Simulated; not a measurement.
# Ligand exchange: CH3F + SnH(OH)3 → HOF + SnH(CH3)(OH)2

Species: CH3F (fluoromethane) `CF`, singlet; SnH(OH)3, singlet; HOF (hypofluorous acid) `OF`, singlet; SnH(CH3)(OH)2, singlet. The partners trade CH3 for OH: F–CH3 and Sn–OH bonds give way to F–OH and Sn–CH3.

Shapes, held fixed at every level: PBE0-D4/def2-TZVP. Flexible molecules stand in one conformer, not always the lowest. Programs: an electronic-structure code. The zero-point and thermal change to 298 K, harmonic and unscaled (PBE0-D4/def2-TZVP), is -4.6 kJ/mol.

```
                level                   kind  ΔH(298 K) (kJ/mol)  less CCSD(T)/def2-TZVPP core time (sum over the molecules)
        HF/def2-TZVPP           Hartree–Fock              +400.9                    +47.9                                  –
 r2SCAN-D4/def2-TZVPP               meta-GGA              +350.6                     -2.4                               30 s
  BHLYP-D4/def2-TZVPP          global hybrid              +372.8                    +19.8                               19 s
r2SCAN0-D4/def2-TZVPP          global hybrid              +362.7                     +9.7                               31 s
    B2PLYP/def2-TZVPP          double hybrid              +361.1                     +8.1                               34 s
         MP2/def2-SVP    perturbation theory              +364.4                    +11.4                                  –
   CCSD(T)/def2-TZVPP  coupled cluster or CI              +353.0                      0.0                             16 min
```

The highest level, CCSD(T)/def2-TZVPP, gives ΔH(298 K) = +353.0 kJ/mol; the levels span +350.6 to +400.9. The column of differences is taken from that level and isn't an error. No measured value is set beside it here. For atoms past krypton def2 sets carry core potentials with scalar relativity. Outer-core shells of Sn are correlated, in sets that cover them unevenly. Core time is wall time times threads, on shared x86 and Arm servers, and rough.

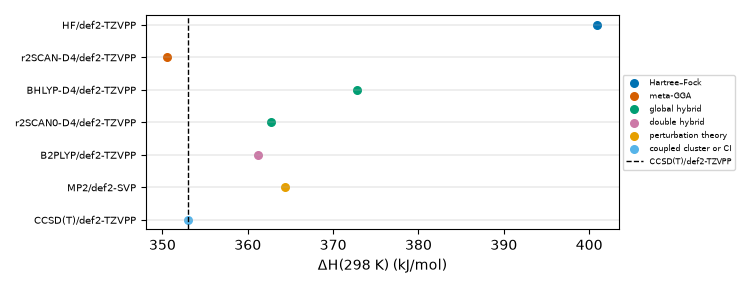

The values of the table, level by level.

Timing: 28 timed runs behind this (inputs of 3 to 10 atoms) took 0.25 s to 2.4 min of wall time each (median 2.7 s), on 2 to 4 threads of AMD EPYC 7R13 or Arm Neoverse V2 (where recorded). Among them: BHLYP-D4/def2-TZVPP single point (4 runs), 0.4 to 2.3 s each; r2SCAN-D4/def2-TZVPP single point (4 runs), 0.71 to 3.4 s each; r2SCAN0-D4/def2-TZVPP single point (4 runs), 0.66 to 3.6 s each; CCSD(T)/def2-TZVPP single point (4 runs), 1 s to 2.4 min each. The times give a sense of scale, and aren't a controlled comparison. Some hosts were shared, and the program was a development build.
